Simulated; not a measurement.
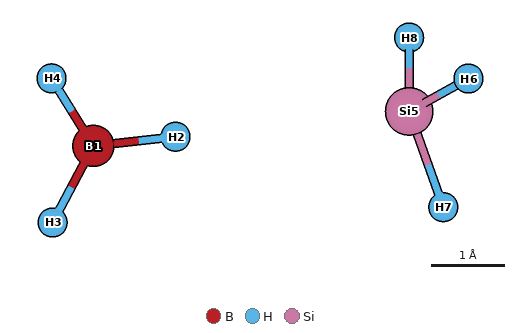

Figure 1. The input geometry (ball-and-stick view, seen at a tilt; atoms are numbered from 1 in the order of the input).

**Run report: BSiH$_{6}$, nudged elastic band**

- system: BSiH$_{6}$, multiplicity 2
- method: UKS B3LYP-D4/def2-SVP

One setting was made poor on purpose. It belongs to a series of runs on one base structure; here: band between the two ends. Figures and captions count atoms from 1; the log counts them from 0 in places.

### The program's output
```
Engine: dft, aarch64-unknown-linux-gnu
Functional definition: B3LYP
  parameter a0 = 0.2
  parameter ax = 0.72
  parameter ac = 0.81
  exchange = (1 - a0 - ax)*slater_x + ax*b88_x + a0*exact_x
  correlation = (1 - ac)*vwn_rpa_c + ac*lyp_c
666 factors; integrals over basis functions are off by at most 5.0e-4 eV
mean field evaluation 1: about -8645.4817 eV, gradient 9.8e0 eV
mean field evaluation 2: about -8646.1326 eV, gradient 5.4e0 eV
mean field evaluation 4: about -8646.3641 eV, gradient 9.6e-2 eV
mean field evaluation 8: about -8646.3700 eV, gradient 1.9e-3 eV
mean field -8646.36995751 eV, -317.7482352185 hartree, gradient 3.1e-5 eV, S^2 0.751539; 0 other end points of the search recorded, 0 dependent functions left out
the calculation of the forces begins
reference -8646.37023753 eV, -317.7482455090 hartree; 13, 12 occupied and 49, 50 virtual orbitals, 666 factors
666 factors; integrals over basis functions are off by at most 4.5e-4 eV
mean field evaluation 16: about -8645.8544 eV, gradient 1.3e1 eV
mean field -8647.12648313 eV, -317.7760370222 hartree, gradient 2.5e-5 eV, S^2 0.752752; 0 other end points of the search recorded, 0 dependent functions left out
[... from here on the field's lines of each further geometry are left out, up to the last ...]
NEB iter   1: max|band force component| = 2.145e0 eV/Å  barrier→ = 0.7376 eV  barrier← = 1.5576 eV  Δτ_max = 0.1908 Å  (305 SCF iters)
NEB iter   2: max|band force component| = 1.220e0 eV/Å  barrier→ = 0.5497 eV  barrier← = 1.3697 eV  Δτ_max = 0.2000 Å  (198 SCF iters)
NEB iter   3: max|band force component| = 1.618e0 eV/Å  barrier→ = 0.4867 eV  barrier← = 1.3067 eV  Δτ_max = 0.0979 Å  (189 SCF iters)
NEB iter   4: max|band force component| = 7.143e-1 eV/Å  barrier→ = 0.2665 eV  barrier← = 1.0865 eV  Δτ_max = 0.1992 Å  (184 SCF iters)
NEB iter   5: max|band force component| = 1.751e0 eV/Å  barrier→ = 0.1985 eV  barrier← = 1.0185 eV  Δτ_max = 0.1001 Å  (187 SCF iters)
NEB iter   6: max|band force component| = 3.891e-1 eV/Å  barrier→ = 0.0712 eV  barrier← = 0.8912 eV  CI = image 4  Δτ_max = 0.2000 Å  (170 SCF iters)
NEB iter   7: max|band force component| = 3.410e-1 eV/Å  barrier→ = 0.0044 eV  barrier← = 0.8244 eV  CI = image 2  Δτ_max = 0.2000 Å  (184 SCF iters)
NEB iter   8: max|band force component| = 5.550e-1 eV/Å  barrier→ = 0.0012 eV  barrier← = 0.8212 eV  CI = image 1  Δτ_max = 0.1934 Å  (176 SCF iters)
NEB iter   9: max|band force component| = 2.579e-1 eV/Å  barrier→ = -0.0002 eV  barrier← = 0.8198 eV  CI = image 1  Δτ_max = 0.0827 Å  (173 SCF iters)
the calculation of the forces begins
reference -8646.98447701 eV, -317.7708183934 hartree; 13, 12 occupied and 49, 50 virtual orbitals, 666 factors
666 factors; integrals over basis functions are off by at most 4.6e-4 eV
mean field evaluation 672: about -8646.3584 eV, gradient 5.4e-1 eV
mean field -8646.36941977 eV, -317.7482154568 hartree, gradient 1.5e-5 eV, S^2 0.751538; 1 other end points of the search recorded, 0 dependent functions left out
the calculation of the forces begins
reference -8646.36969831 eV, -317.7482256931 hartree; 13, 12 occupied and 49, 50 virtual orbitals, 666 factors
NEB iter  10: max|band force component| = 1.716e-1 eV/Å  barrier→ = -0.0008 eV  barrier← = 0.8192 eV  CI = image 1  Δτ_max = 0.0000 Å  (347 SCF iters)
```

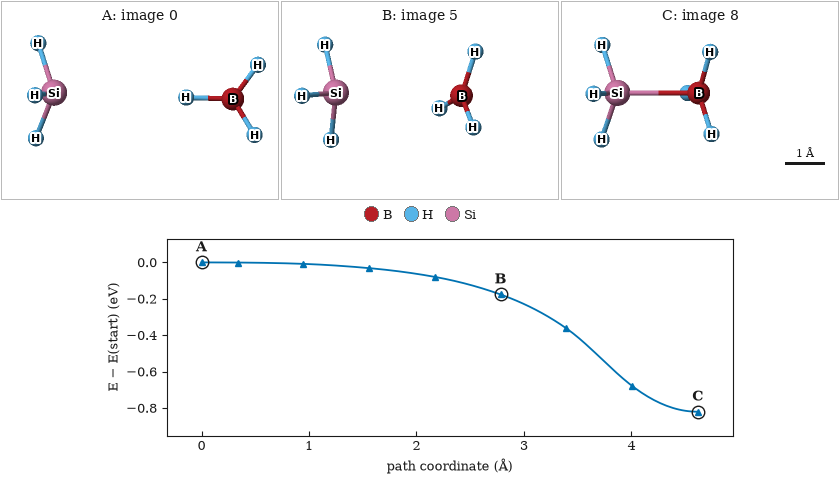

Figure 2. Images of the last band (counted from 0; ball-and-stick, seen at a tilt) above the energy along the path; the line is a cubic interpolation that uses the forces. No image lies above both ends; the end is 0.820 eV below the start. The path is 4.62 Å long. The band converged in 10 iterations.

```
Total energy: -8646.47534677 eV, -317.7521082024 hartree
Atom 0 at    -0.003084     0.036445    -0.641185 Å, force    -0.000154     0.023770    -0.012842 eV/Å
Atom 1 at     0.009741     0.242350     0.544822 Å, force    -0.000606     0.001327     0.023180 eV/Å
Atom 2 at     1.034273    -0.105158    -1.236595 Å, force    -0.005715    -0.010766    -0.007927 eV/Å
Atom 3 at    -1.052831    -0.022542    -1.228943 Å, force     0.006434    -0.011183    -0.006068 eV/Å
Atom 4 at     0.011820    -0.068470     3.926387 Å, force    -0.000896    -0.000438     0.001773 eV/Å
Atom 5 at    -0.752064    -1.230155     4.470625 Å, force     0.000463    -0.000894     0.003179 eV/Å
Atom 6 at     1.419864    -0.072250     4.422716 Å, force     0.000209    -0.001127     0.001238 eV/Å
Atom 7 at    -0.667720     1.219781     4.254372 Å, force     0.000266    -0.000690    -0.002534 eV/Å
Dipole moment:     0.000433    -0.000309    -0.020625 e Å
this run last wrote the band of iteration 10 to [file]
```

### The last band as extended XYZ (Å, eV, eV/Å)
```
8
Properties=species:S:1:pos:R:3:forces:R:3 image=0 energy=-8646.47427
B    -0.0018    0.0003   -0.6710   -0.0002   0.0014  -0.0239
H    -0.0024    0.0009    0.5339    0.0000  -0.0004  -0.0046
H     1.0409    0.0001   -1.2748   -0.0005  -0.0004   0.0126
H    -1.0437    0.0001   -1.2760    0.0005  -0.0004   0.0125
Si    0.0043   -0.0008    3.9579    0.0009   0.0000  -0.0097
H    -0.7672   -1.1964    4.4100    0.0011   0.0016   0.0043
H     1.4209   -0.0672    4.4245   -0.0026   0.0000   0.0047
H    -0.6510    1.2630    4.4077    0.0008  -0.0017   0.0042
8
Properties=species:S:1:pos:R:3:forces:R:3 image=1 energy=-8646.47507
B    -0.0031    0.0364   -0.6412   -0.0002   0.0238  -0.0128
H     0.0097    0.2424    0.5448   -0.0006   0.0013   0.0232
H     1.0343   -0.1052   -1.2366   -0.0057  -0.0108  -0.0079
H    -1.0528   -0.0225   -1.2289    0.0064  -0.0112  -0.0061
Si    0.0118   -0.0685    3.9264   -0.0009  -0.0004   0.0018
H    -0.7521   -1.2302    4.4706    0.0005  -0.0009   0.0032
H     1.4199   -0.0722    4.4227    0.0002  -0.0011   0.0012
H    -0.6677    1.2198    4.2544    0.0003  -0.0007  -0.0025
8
Properties=species:S:1:pos:R:3:forces:R:3 image=2 energy=-8646.48237
B     0.0049    0.1042   -0.5051   -0.0460  -0.0595  -0.1074
H     0.0495    0.5730    0.6013    0.0292   0.0382   0.0163
H     1.0100   -0.2482   -1.0685    0.0258   0.0198   0.0559
H    -1.0550   -0.0243   -1.0649   -0.0060   0.0145   0.0393
Si    0.0052   -0.1837    3.8041   -0.0008   0.0031   0.0081
H    -0.7284   -1.2675    4.5237    0.0044   0.0066   0.0044
H     1.4158   -0.0783    4.2836   -0.0097  -0.0062  -0.0078
H    -0.7021    1.1248    3.9380    0.0031  -0.0165  -0.0089
8
Properties=species:S:1:pos:R:3:forces:R:3 image=3 energy=-8646.50582
B     0.0165    0.1651   -0.3415   -0.0564  -0.0827  -0.0899
H     0.0999    0.8689    0.6310    0.0329   0.0344  -0.0244
H     0.9952   -0.3264   -0.8436    0.0519   0.0329   0.0838
H    -1.0574   -0.0577   -0.8425   -0.0200   0.0313   0.0729
Si   -0.0148   -0.2762    3.6536    0.0054   0.0231  -0.0180
H    -0.7169   -1.2902    4.4927   -0.0125  -0.0206   0.0088
H     1.4063   -0.1174    4.0816    0.0041  -0.0083  -0.0218
H    -0.7289    1.0338    3.6810   -0.0054  -0.0102  -0.0115
8
Properties=species:S:1:pos:R:3:forces:R:3 image=4 energy=-8646.55392
B     0.0382    0.2011   -0.1468   -0.0167  -0.1012  -0.0721
H     0.1559    1.0596    0.6858    0.0134   0.0778   0.0051
H     1.0069   -0.3480   -0.6062    0.0523   0.0058   0.0882
H    -1.0485   -0.1000   -0.5713   -0.0419   0.0287   0.0900
Si   -0.0630   -0.3064    3.4683    0.0005  -0.0230  -0.0817
H    -0.7170   -1.3323    4.3298   -0.0192  -0.0346  -0.0057
H     1.3856   -0.1794    3.7897    0.0427   0.0039  -0.0215
H    -0.7581    1.0053    3.5629   -0.0311   0.0427  -0.0023
8
Properties=species:S:1:pos:R:3:forces:R:3 image=5 energy=-8646.65056
B     0.0427    0.2029    0.0534   -0.0480  -0.1782  -0.0018
H     0.2021    1.1926    0.7153    0.0161   0.1271   0.0254
H     0.9902   -0.4311   -0.3357    0.0562  -0.0074   0.1090
H    -1.0587   -0.1234   -0.3145   -0.0239   0.0441   0.1180
Si   -0.0683   -0.2799    3.2713    0.0064  -0.0491  -0.0937
H    -0.7252   -1.3840    4.0356    0.0110   0.0026  -0.0989
H     1.3823   -0.1911    3.5988    0.0149   0.0076  -0.0502
H    -0.7652    1.0140    3.4879   -0.0327   0.0533  -0.0077
8
Properties=species:S:1:pos:R:3:forces:R:3 image=6 energy=-8646.83660
B     0.0405    0.1607    0.2826   -0.0460  -0.1456   0.1334
H     0.2475    1.2232    0.8229    0.0234   0.0433   0.0428
H     0.9651   -0.5153   -0.0974    0.0355  -0.0138   0.1804
H    -1.0721   -0.1247   -0.0909   -0.0280   0.0294   0.1770
Si   -0.0643   -0.2183    3.0524    0.0064  -0.0745  -0.1357
H    -0.7380   -1.3870    3.7142    0.0498   0.0664  -0.2582
H     1.3794   -0.1818    3.4198   -0.0008   0.0235  -0.1104
H    -0.7582    1.0433    3.4086   -0.0403   0.0714  -0.0294
8
Properties=species:S:1:pos:R:3:forces:R:3 image=7 energy=-8647.15264
B     0.0201    0.0526    0.5048   -0.0453  -0.0174   0.2403
H     0.2641    1.1462    1.0258    0.0275  -0.0702   0.1446
H     0.9529   -0.5819    0.0827    0.0213  -0.0699   0.1356
H    -1.0898   -0.1185    0.0651   -0.0434  -0.0244   0.1422
Si   -0.0440   -0.1143    2.8340    0.0056   0.0165  -0.1887
H    -0.7431   -1.3351    3.3746    0.0373   0.0584  -0.3220
H     1.3797   -0.1402    3.2723    0.0101   0.0650  -0.1144
H    -0.7400    1.0913    3.3529   -0.0132   0.0420  -0.0376
8
Properties=species:S:1:pos:R:3:forces:R:3 image=8 energy=-8647.29427
B    -0.0041   -0.0013    0.6055    0.0060   0.0087  -0.0157
H     0.4445    1.0490    1.1176   -0.0018  -0.0102  -0.0021
H     0.8123   -0.8031    0.2253   -0.0269   0.0133   0.0042
H    -1.1351    0.0511    0.1932    0.0186  -0.0105   0.0059
Si   -0.0182   -0.0399    2.7396    0.0244  -0.0316   0.0165
H    -0.6132   -1.3733    3.0885    0.0122   0.0267  -0.0066
H     1.3727    0.0592    3.2587   -0.0227  -0.0036  -0.0018
H    -0.8590    1.0583    3.2838   -0.0097   0.0071  -0.0005
```

The run was set up as follows.

### Input
```yaml
crystal:
  periodic: [false, false, false]
  atoms:
    - { symbol: B, position_ang: [-0.001769, 0.000267, -0.671013] }
    - { symbol: H, position_ang: [-0.00241, 0.00095, 0.53391] }
    - { symbol: H, position_ang: [1.04087, 5.9e-05, -1.274804] }
    - { symbol: H, position_ang: [-1.043743, 0.000132, -1.275953] }
    - { symbol: Si, position_ang: [0.004317, -0.000814, 3.957905] }
    - { symbol: H, position_ang: [-0.767183, -1.196382, 4.409972] }
    - { symbol: H, position_ang: [1.42093, -0.067217, 4.424526] }
    - { symbol: H, position_ang: [-0.651012, 1.263006, 4.407656] }
magnetization:
  spin_polarized: true
  initial_magnetization: 1
basis:
  gaussian: { orbitals: def2-SVP }
hamiltonian:
  xc: b3lyp
  dispersion: d4
neb:
  order_check: false
  images: 7
  f_tol: 0.2
  max_iterations: 60
  final_atoms:
    - { symbol: B, position_ang: [-0.00406277, -0.00134438, 0.6055383] }
    - { symbol: H, position_ang: [0.44454226, 1.04899632, 1.11763097] }
    - { symbol: H, position_ang: [0.81229496, -0.80311003, 0.22532296] }
    - { symbol: H, position_ang: [-1.13507887, 0.05107535, 0.19320391] }
    - { symbol: Si, position_ang: [-0.0182412, -0.039855, 2.73955313] }
    - { symbol: H, position_ang: [-0.61316565, -1.37329547, 3.08851303] }
    - { symbol: H, position_ang: [1.37266487, 0.05921219, 3.25866365] }
    - { symbol: H, position_ang: [-0.85895361, 1.05832203, 3.28377304] }
  initial_path:
    images:
      - { positions_ang: [[-0.001769, 0.000267, -0.671013], [-0.00241, 0.00095, 0.53391], [1.04087, 5.9e-05, -1.274804], [-1.043743, 0.000132, -1.275953], [0.004317, -0.000814, 3.957905], [-0.767183, -1.196382, 4.409972], [1.42093, -0.067217, 4.424526], [-0.651012, 1.263006, 4.407656]] }
      - { positions_ang: [[-0.00132126, 0.00019761, -0.50325978], [-0.00180637, 0.00071198, 0.76043247], [1.03828479, 4.071e-05, -1.10484991], [-1.04042496, 9.55e-05, -1.1057179], [0.00323356, -0.00060843, 3.76842872], [-0.76129294, -1.18680869, 4.22932843], [1.40936683, -0.06663498, 4.24024872], [-0.64603964, 1.2530073, 4.22758826]] }
      - { positions_ang: [[-0.00087353, 0.00012821, -0.33550656], [-0.00120274, 0.00047396, 0.98695494], [1.03569957, 2.243e-05, -0.93489583], [-1.03710693, 5.9e-05, -0.9354828], [0.00215012, -0.00040285, 3.57895244], [-0.75540287, -1.17723539, 4.04868485], [1.39780367, -0.06605296, 4.05597144], [-0.64106729, 1.24300861, 4.04752051]] }
      - { positions_ang: [[-0.00042579, 5.882e-05, -0.16775334], [-0.00059911, 0.00023594, 1.21347741], [1.03311436, 4.14e-06, -0.76494174], [-1.03378889, 2.249e-05, -0.76524769], [0.00106668, -0.00019728, 3.38947616], [-0.74951281, -1.16766208, 3.86804128], [1.3862405, -0.06547094, 3.87169417], [-0.63609493, 1.23300991, 3.86745277]] }
      - { positions_ang: [[2.194e-05, -1.057e-05, -1.2e-07], [4.52e-06, -2.08e-06, 1.43999988], [1.03052914, -1.415e-05, -0.59498766], [-1.03047086, -1.401e-05, -0.59501259], [-1.677e-05, 8.3e-06, 3.19999987], [-0.74362274, -1.15808878, 3.68739771], [1.37467733, -0.06488892, 3.68741689], [-0.63112258, 1.22301121, 3.68738503]] }
      - { positions_ang: [[-0.00099923, -0.00034402, 0.15138448], [0.11113896, 0.26224752, 1.35940765], [0.9759706, -0.20078812, -0.38991], [-1.05662286, 0.01275833, -0.39795847], [-0.00457287, -0.00995753, 3.08488819], [-0.71100847, -1.21189045, 3.53767654], [1.37417422, -0.03386365, 3.58022858], [-0.68808034, 1.18183892, 3.58648203]] }
      - { positions_ang: [[-0.00202041, -0.00067747, 0.30276909], [0.22227339, 0.52449712, 1.27881542], [0.92141205, -0.40156209, -0.18483235], [-1.08277486, 0.02553067, -0.20090434], [-0.00912898, -0.01992335, 2.9697765], [-0.6783942, -1.26569212, 3.38795537], [1.3736711, -0.00283837, 3.47304027], [-0.74503809, 1.14066662, 3.48557904]] }
      - { positions_ang: [[-0.00304159, -0.00101093, 0.45415369], [0.33340783, 0.78674672, 1.1982232], [0.86685351, -0.60233606, 0.02024531], [-1.10892686, 0.03830301, -0.00385022], [-0.01368509, -0.02988918, 2.85466482], [-0.64577993, -1.3194938, 3.2382342], [1.37316799, 0.02818691, 3.36585196], [-0.80199585, 1.09949432, 3.38467604]] }
      - { positions_ang: [[-0.00406277, -0.00134438, 0.6055383], [0.44454226, 1.04899632, 1.11763097], [0.81229496, -0.80311003, 0.22532296], [-1.13507887, 0.05107535, 0.19320391], [-0.0182412, -0.039855, 2.73955313], [-0.61316565, -1.37329547, 3.08851303], [1.37266487, 0.05921219, 3.25866365], [-0.85895361, 1.05832203, 3.28377304]] }
```

Run as:
```bash
dft run input.yaml --threads 1 --pin off --max-ram 2048MiB --backend cpu --events-out ev --progress --plain --runs-dir out
```

### Results in brief

```json
{"quantity": "outcome", "value": "converged"}
{"quantity": "highest image above the start", "value": "−0.001 eV"}
{"quantity": "highest image above the end", "value": "0.819 eV"}
{"quantity": "hardware", "value": "1 thread of Arm Neoverse V1, 24 GiB of memory available, shared host"}
{"quantity": "wall time", "value": "2.8 min"}
{"quantity": "peak memory", "value": "0.14 GiB"}
```

A deliberately poor setting: loose force. Whether the highest image is a saddle point, and of what order, was not checked.
